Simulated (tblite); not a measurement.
Run report: C₆H₁₄N₂Si, geometry relaxation (part 1 of 4)

The run: geometry relaxation of C₆H₁₄N₂Si. Method and program: GFN2-xTB geometry optimisation, gas phase (tblite 0.8.0).

It belongs to a series of runs on one base structure; here: H on C replaced by isopropenyl.

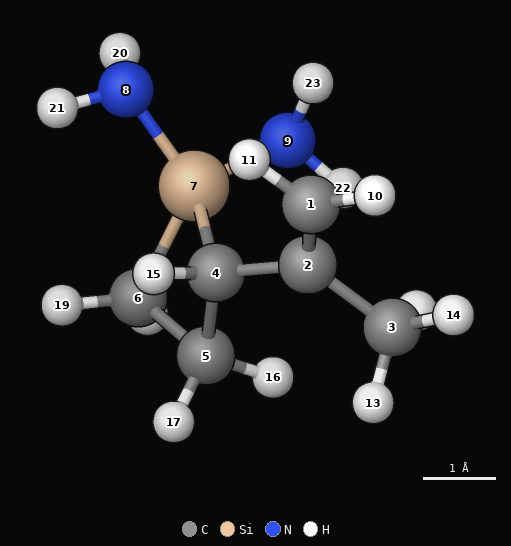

**Figure 1.** The starting structure (ball-and-stick view, seen at a tilt; atoms are numbered from 1 in the order of the input).

Input
```
{"job": {"kind": "relax", "xc": "GFN2-xTB", "basis": "xTB"}, "charge": 0, "multiplicity": 1}
C      0.320300     1.625200     1.986100
C      0.851200     0.855500     1.025100
C      2.163600     1.210200     0.378600
C      0.150200    -0.411600     0.669800
C      0.888400    -1.437600    -0.276100
C     -0.418600    -1.983700    -0.964200
Si    -1.203000    -0.342400    -0.628400
N     -2.793800    -0.286500    -0.159100
N     -1.133100     0.828300    -1.801700
H      0.778900     2.553000     2.307700
H     -0.623100     1.363400     2.479200
H      2.013500     1.341300    -0.701000
H      2.897900     0.434900     0.555500
H      2.568500     2.150000     0.765200
H     -0.210000    -0.927600     1.582200
H      1.580900    -0.992100    -1.001900
H      1.466200    -2.203200     0.249500
H     -0.292700    -2.283500    -2.006900
H     -0.868300    -2.814200    -0.411000
H     -3.376600    -0.295700    -0.991600
H     -3.060500    -1.114100     0.368700
H     -0.172000     1.066200    -2.012300
H     -1.532600     1.691400    -1.403400
```

The first line tells a small driver script what to run in tblite; the rest is the geometry in Å.

Run on 1 CPU thread, shared host.

Launch command:
```bash
OMP_NUM_THREADS=1 python <driver script> task.json out
```

Log
```
step      E/eV     max force
  0    -748.51675    3.049
  1    -748.74834    1.236
  2    -748.84768    0.706
  3    -748.93302    0.669
  4    -748.97460    0.644
  5    -749.02328    0.440
  6    -749.05927    0.381
  7    -749.08368    0.404
  8    -749.10218    0.367
  9    -749.11351    0.173
 10    -749.11906    0.135
 11    -749.12270    0.142
 12    -749.12618    0.189
 13    -749.12999    0.166
 14    -749.13401    0.148
 15    -749.13835    0.162
 16    -749.14335    0.161
 17    -749.14890    0.174
 18    -749.15401    0.139
 19    -749.15812    0.140
 20    -749.16206    0.160
 21    -749.16710    0.185
 22    -749.17334    0.192
 23    -749.17946    0.165
 24    -749.18432    0.163
 25    -749.18803    0.185
 26    -749.19126    0.153
 27    -749.19405    0.097
 28    -749.19585    0.079
 29    -749.19709    0.094
 30    -749.19838    0.096
 31    -749.19977    0.092
 32    -749.20099    0.084
 33    -749.20194    0.077
 34    -749.20271    0.085
 35    -749.20357    0.077
 36    -749.20473    0.095
 37    -749.20622    0.116
 38    -749.20779    0.107
 39    -749.20911    0.069
 40    -749.21010    0.063
 41    -749.21098    0.066
 42    -749.21188    0.078
 43    -749.21273    0.055
 44    -749.21331    0.052
 45    -749.21368    0.044
 46    -749.21400    0.058
 47    -749.21444    0.067
 48    -749.21499    0.058
 49    -749.21555    0.065
 50    -749.21606    0.056
 51    -749.21660    0.049
 52    -749.21725    0.059
 53    -749.21801    0.059
 54    -749.21872    0.058
 55    -749.21935    0.057
 56    -749.21992    0.053
 57    -749.22047    0.043
 58    -749.22092    0.039
 59    -749.22125    0.041
 60    -749.22155    0.040
 61    -749.22187    0.048
 62    -749.22221    0.042
 63    -749.22256    0.045
 64    -749.22293    0.050
 65    -749.22335    0.042
 66    -749.22384    0.057
 67    -749.22437    0.056
 68    -749.22495    0.052
 69    -749.22562    0.054
 70    -749.22628    0.042
 71    -749.22683    0.063
 72    -749.22722    0.040
 73    -749.22765    0.039
 74    -749.22798    0.032
 75    -749.22834    0.053
 76    -749.22873    0.047
 77    -749.22915    0.046
 78    -749.22955    0.044
 79    -749.22996    0.042
 80    -749.23033    0.044
 81    -749.23066    0.034
 82    -749.23105    0.053
 83    -749.23150    0.050
 84    -749.23199    0.045
 85    -749.23241    0.049
 86    -749.23291    0.048
 87    -749.23354    0.052
 88    -749.23427    0.055
 89    -749.23496    0.056
 90    -749.23566    0.061
 91    -749.23631    0.050
 92    -749.23707    0.088
 93    -749.23790    0.121
 94    -749.23889    0.059
 95    -749.23945    0.045
 96    -749.23978    0.039
 97    -749.24019    0.047
 98    -749.24066    0.043
 99    -749.24122    0.047
100    -749.24179    0.046
101    -749.24227    0.046
102    -749.24266    0.049
103    -749.24305    0.043
104    -749.24354    0.043
105    -749.24400    0.043
106    -749.24432    0.041
107    -749.24457    0.037
108    -749.24484    0.039
109    -749.24515    0.038
110    -749.24546    0.042
111    -749.24570    0.038
112    -749.24591    0.031
113    -749.24615    0.033
114    -749.24639    0.033
115    -749.24656    0.032
116    -749.24666    0.019
117    -749.24674    0.024
118    -749.24683    0.025
119    -749.24691    0.021
120    -749.24697    0.014
121    -749.24700    0.011
122    -749.24703    0.015
123    -749.24707    0.014
124    -749.24711    0.013
125    -749.24716    0.011
126    -749.24719    0.010
127    -749.24722    0.012
128    -749.24725    0.013
129    -749.24728    0.012
130    -749.24731    0.010
131    -749.24733    0.009
```

Trajectory as extended XYZ (Å, eV, eV/Å), 35 of the 132 frames kept, from step=0 to step=131
```
23
Properties=species:S:1:pos:R:3:forces:R:3 step=0 energy=-748.51675
C     0.3203    1.6252    1.9861   -0.0280  -0.1620  -0.2350
C     0.8512    0.8555    1.0251   -0.1460   0.3120   1.2920
C     2.1636    1.2102    0.3786   -0.4180   0.3230  -0.2480
C     0.1502   -0.4116    0.6698    1.2830  -0.3940  -0.0880
C     0.8884   -1.4376   -0.2761   -0.7040  -0.5550   0.5050
C    -0.4186   -1.9837   -0.9642    1.3550  -0.5220  -0.6240
Si   -1.2030   -0.3424   -0.6284    0.7570  -1.1810   1.0230
N    -2.7938   -0.2865   -0.1591   -2.8840  -0.7410   0.5340
N    -1.1331    0.8283   -1.8017    0.5230   2.7670  -1.1680
H     0.7789    2.5530    2.3077   -0.1010  -0.1770  -0.1140
H    -0.6231    1.3634    2.4792    0.5430   0.1090  -0.3180
H     2.0135    1.3413   -0.7010    0.1670  -0.1340   0.1600
H     2.8979    0.4349    0.5555    0.0730  -0.1840  -0.0820
H     2.5685    2.1500    0.7652   -0.2040  -0.1540   0.0370
H    -0.2100   -0.9276    1.5822    0.4080   0.2510  -0.4510
H     1.5809   -0.9921   -1.0019   -0.5260   0.1150   0.2040
H     1.4662   -2.2032    0.2495   -0.1510   0.0300   0.1010
H    -0.2927   -2.2835   -2.0069    0.1640  -0.2090   0.2090
H    -0.8683   -2.8142   -0.4110    0.2730   0.1730  -0.1230
H    -3.3766   -0.2957   -0.9916   -0.1980   0.2720   0.3420
H    -3.0605   -1.1141    0.3687   -0.1790   0.4220   0.1240
H    -0.1720    1.0662   -2.0123   -0.0710   0.0620  -0.4560
H    -1.5326    1.6914   -1.4034    0.0620  -0.4220  -0.6250
23
Properties=species:S:1:pos:R:3:forces:R:3 step=4 energy=-748.97460
C     0.3185    1.6339    1.9889    0.3150  -0.4170  -0.3770
C     0.8772    0.8416    1.0722   -0.1620   0.1490   0.1560
C     2.1487    1.2147    0.3825    0.2170  -0.0020  -0.0670
C     0.2171   -0.4288    0.6644   -0.4560   0.0640  -0.0970
C     0.8864   -1.4713   -0.2539    0.0500   0.0450   0.0930
C    -0.3560   -2.0002   -0.9811   -0.3680   0.2620  -0.1420
Si   -1.2262   -0.3462   -0.6131    0.1200  -0.0650   0.0310
N    -2.8857   -0.3038   -0.1377    0.1040  -0.2600  -0.1490
N    -1.1073    0.8899   -1.8183    0.1520   0.1200   0.2940
H     0.7737    2.5508    2.2995    0.0660   0.2250   0.0070
H    -0.6013    1.3657    2.4668   -0.1630  -0.0550   0.1090
H     2.0187    1.3301   -0.6961   -0.0960  -0.0490   0.0780
H     2.8889    0.4338    0.5439    0.0900  -0.0540  -0.0370
H     2.5517    2.1452    0.7700   -0.0310   0.0850   0.0590
H    -0.1702   -0.9163    1.5568    0.1290  -0.1410   0.1360
H     1.5303   -0.9871   -0.9755    0.2010   0.1020  -0.1170
H     1.4640   -2.2193    0.2706    0.1400  -0.2550   0.1750
H    -0.2585   -2.3147   -2.0173    0.3470  -0.0890   0.1130
H    -0.8366   -2.8054   -0.4261    0.1460  -0.0840  -0.0480
H    -3.4338   -0.2787   -0.9885   -0.3270  -0.0050   0.3500
H    -3.1126   -1.1257    0.4067   -0.3680   0.2000  -0.0430
H    -0.1457    1.0952   -2.0627   -0.2350   0.1470  -0.1330
H    -1.5456    1.7236   -1.4417    0.1290   0.0770  -0.3890
23
Properties=species:S:1:pos:R:3:forces:R:3 step=8 energy=-749.10218
C     0.3371    1.6201    1.9872   -0.0710   0.0760   0.0680
C     0.8859    0.8299    1.0733   -0.0400  -0.0330  -0.0850
C     2.1642    1.2098    0.3863   -0.0890  -0.0650   0.0150
C     0.1976   -0.4341    0.6644    0.1790  -0.0860   0.1560
C     0.8934   -1.4787   -0.2414    0.0020   0.0960  -0.0220
C    -0.3527   -1.9855   -0.9976    0.2570  -0.1540   0.0600
Si   -1.2376   -0.3457   -0.6115   -0.0530  -0.0270  -0.0690
N    -2.9021   -0.3457   -0.1524   -0.0110   0.0290  -0.0380
N    -1.0785    0.9179   -1.7779   -0.1300  -0.0070  -0.0490
H     0.7733    2.5614    2.2857    0.0150  -0.0960  -0.0480
H    -0.5946    1.3612    2.4665    0.0690  -0.0080  -0.0170
H     2.0035    1.3181   -0.6865    0.0060   0.0270  -0.0060
H     2.9065    0.4257    0.5319    0.0670   0.0770   0.0150
H     2.5400    2.1535    0.7806    0.0280  -0.1160  -0.0410
H    -0.1319   -0.9370    1.5716   -0.0740  -0.0520   0.0960
H     1.5378   -0.9788   -0.9652    0.1370  -0.1060   0.1460
H     1.4682   -2.2487    0.2958   -0.1930   0.2540  -0.1820
H    -0.1770   -2.3422   -2.0088    0.1010   0.0960  -0.0260
H    -0.7995   -2.8121   -0.4465   -0.0780  -0.0220  -0.0200
H    -3.5316   -0.2668   -0.9339   -0.0910   0.1070   0.0170
H    -3.2084   -1.1073    0.4294   -0.0050   0.0020   0.1000
H    -0.1568    1.1374   -2.1163    0.0570  -0.0640  -0.0180
H    -1.5415    1.7748   -1.5248   -0.0850   0.0730  -0.0530
23
Properties=species:S:1:pos:R:3:forces:R:3 step=12 energy=-749.12618
C     0.3364    1.6188    1.9856    0.0090  -0.0270  -0.0290
C     0.8815    0.8242    1.0716   -0.0140   0.0010   0.0710
C     2.1592    1.2012    0.3852    0.0110   0.0030  -0.0230
C     0.1993   -0.4428    0.6777   -0.1250   0.0230  -0.0510
C     0.8953   -1.4669   -0.2390   -0.0010  -0.0570   0.0210
C    -0.3329   -1.9910   -0.9980   -0.0600   0.0870  -0.0670
Si   -1.2419   -0.3521   -0.6184   -0.0100   0.0030   0.0120
N    -2.9081   -0.3551   -0.1595   -0.0080   0.0110   0.0050
N    -1.0859    0.9241   -1.7777   -0.0450  -0.0280  -0.0320
H     0.7786    2.5560    2.2773    0.0230  -0.0020  -0.0120
H    -0.5898    1.3576    2.4686   -0.0060   0.0000   0.0240
H     2.0012    1.3185   -0.6863   -0.0020  -0.0150  -0.0320
H     2.9177    0.4338    0.5317   -0.0040  -0.0340  -0.0030
H     2.5412    2.1402    0.7780   -0.0080   0.0170   0.0110
H    -0.1331   -0.9488    1.5870   -0.0090   0.0070  -0.0370
H     1.5647   -0.9850   -0.9470    0.0550   0.0660   0.0310
H     1.4543   -2.2339    0.2880    0.0900  -0.1080   0.1260
H    -0.1419   -2.3340   -2.0112    0.0550   0.0450  -0.0110
H    -0.7981   -2.8171   -0.4552    0.0700   0.0310  -0.0690
H    -3.5633   -0.2462   -0.9171    0.0120   0.0720   0.0450
H    -3.2253   -1.0963    0.4455    0.0500   0.0560   0.0110
H    -0.1620    1.1324   -2.1256   -0.0610  -0.0720   0.0320
H    -1.5518    1.7896   -1.5511   -0.0230  -0.0780  -0.0180
23
Properties=species:S:1:pos:R:3:forces:R:3 step=15 energy=-749.13835
C     0.3337    1.6176    1.9822    0.0390  -0.0220   0.0720
C     0.8810    0.8132    1.0790   -0.0680   0.0850  -0.1200
C     2.1542    1.1942    0.3810    0.0330   0.0130   0.0350
C     0.1863   -0.4457    0.6786    0.0800  -0.0200  -0.0020
C     0.9010   -1.4666   -0.2310   -0.0070  -0.0480   0.0150
C    -0.3236   -1.9808   -1.0100    0.1120  -0.0050  -0.0210
Si   -1.2511   -0.3539   -0.6245    0.0530  -0.0170   0.0480
N    -2.9138   -0.3542   -0.1609    0.0700   0.0540   0.0330
N    -1.1038    0.9175   -1.7880   -0.0300  -0.0800  -0.0220
H     0.7884    2.5516    2.2698   -0.0340  -0.0270   0.0000
H    -0.5886    1.3551    2.4758    0.0440   0.0440  -0.0130
H     2.0012    1.3162   -0.6920   -0.0400  -0.0440   0.0310
H     2.9205    0.4369    0.5311   -0.0030  -0.1130  -0.0280
H     2.5402    2.1296    0.7762   -0.0410   0.0870   0.0190
H    -0.1388   -0.9542    1.5893   -0.0590   0.0120  -0.0520
H     1.5914   -0.9794   -0.9216   -0.0830  -0.0030   0.0790
H     1.4576   -2.2388    0.3038   -0.0610   0.0110   0.0320
H    -0.1079   -2.3169   -2.0207   -0.0130   0.0440  -0.0190
H    -0.7858   -2.8148   -0.4756    0.0590   0.0370  -0.1060
H    -3.5815   -0.2134   -0.9024    0.0220  -0.0090   0.1030
H    -3.2225   -1.0815    0.4637   -0.0350   0.0510  -0.0500
H    -0.1738    1.1104   -2.1249   -0.0410   0.0100  -0.0170
H    -1.5688    1.7849   -1.5687    0.0030  -0.0590  -0.0170
23
Properties=species:S:1:pos:R:3:forces:R:3 step=19 energy=-749.15812
C     0.3404    1.6086    1.9879    0.0100   0.0310  -0.0110
C     0.8700    0.8115    1.0689    0.0730  -0.0390   0.0850
C     2.1521    1.1855    0.3802   -0.0350   0.0020  -0.0100
C     0.1805   -0.4518    0.6797   -0.0150   0.0400   0.0310
C     0.9112   -1.4719   -0.2103    0.0040   0.0560   0.0090
C    -0.2862   -1.9635   -1.0359   -0.0280  -0.0530  -0.0020
Si   -1.2510   -0.3633   -0.6265    0.0220  -0.0270  -0.0450
N    -2.9062   -0.3376   -0.1505    0.0360   0.0270   0.1080
N    -1.1399    0.8862   -1.8133    0.0650  -0.0130  -0.0250
H     0.7991    2.5423    2.2603    0.0050   0.0510   0.0510
H    -0.5801    1.3604    2.4876   -0.0100  -0.0030   0.0050
H     1.9932    1.3018   -0.6926    0.0050   0.0030   0.0060
H     2.9171    0.4199    0.5244   -0.0880   0.0430   0.0240
H     2.5279    2.1280    0.7755   -0.0050  -0.0430  -0.0290
H    -0.1646   -0.9582    1.5822   -0.0260   0.0520   0.0480
H     1.6208   -0.9706   -0.8625    0.0490  -0.0260  -0.0560
H     1.4473   -2.2474    0.3400   -0.0770  -0.0110  -0.0080
H    -0.0519   -2.2743   -2.0486    0.0220   0.0550  -0.0760
H    -0.7529   -2.8093   -0.5361   -0.0270  -0.1330  -0.0360
H    -3.6028   -0.1574   -0.8539    0.0750   0.0060   0.0080
H    -3.2259   -1.0459    0.4860   -0.0500  -0.0360   0.0420
H    -0.2037    1.0756   -2.1308    0.0200   0.0680  -0.1180
H    -1.5990    1.7583   -1.6016   -0.0250  -0.0490  -0.0020
23
Properties=species:S:1:pos:R:3:forces:R:3 step=23 energy=-749.17946
C     0.3492    1.6122    1.9982   -0.0470   0.0350   0.0390
C     0.8709    0.8081    1.0810   -0.1360   0.0630   0.0180
C     2.1395    1.1800    0.3784   -0.0070  -0.0070  -0.0060
C     0.1743   -0.4474    0.6867   -0.1020  -0.0270  -0.0620
C     0.9166   -1.4693   -0.1920   -0.0900  -0.1230  -0.0620
C    -0.2561   -1.9646   -1.0624   -0.0950   0.0480  -0.0110
Si   -1.2420   -0.3806   -0.6362   -0.0650   0.0360   0.0460
N    -2.8840   -0.3075   -0.1024   -0.0230  -0.0700  -0.0180
N    -1.1550    0.8469   -1.8495    0.0460   0.0440   0.0260
H     0.8079    2.5474    2.2703    0.0110   0.0000   0.0190
H    -0.5717    1.3681    2.4993   -0.0050  -0.0080   0.0290
H     1.9836    1.2879   -0.6933   -0.0560   0.0210  -0.0590
H     2.8890    0.4073    0.5266    0.1250  -0.0110   0.0430
H     2.5153    2.1216    0.7670    0.0710   0.0270   0.0020
H    -0.2023   -0.9402    1.5854    0.0580   0.0130   0.0160
H     1.6544   -0.9746   -0.8208   -0.0170  -0.0940   0.0090
H     1.4107   -2.2583    0.3731    0.0520  -0.0310   0.0080
H    -0.0017   -2.2103   -2.0943    0.0170   0.0390   0.1570
H    -0.7246   -2.8432   -0.6146    0.1000   0.0020  -0.0980
H    -3.5815   -0.1052   -0.8017    0.0940   0.0310   0.0180
H    -3.2358   -1.0219    0.5144    0.0960   0.0160   0.0200
H    -0.2266    1.0647   -2.1753   -0.0230   0.0240  -0.0830
H    -1.6349    1.7060   -1.6280   -0.0040  -0.0260  -0.0510
```

The GFN2-xTB geometry optimisation behind this (23 atoms in its input) took 2.2 s on one thread of Arm Neoverse N1, with a peak memory of 0.18 GiB. The machine was shared, so the time is rough.
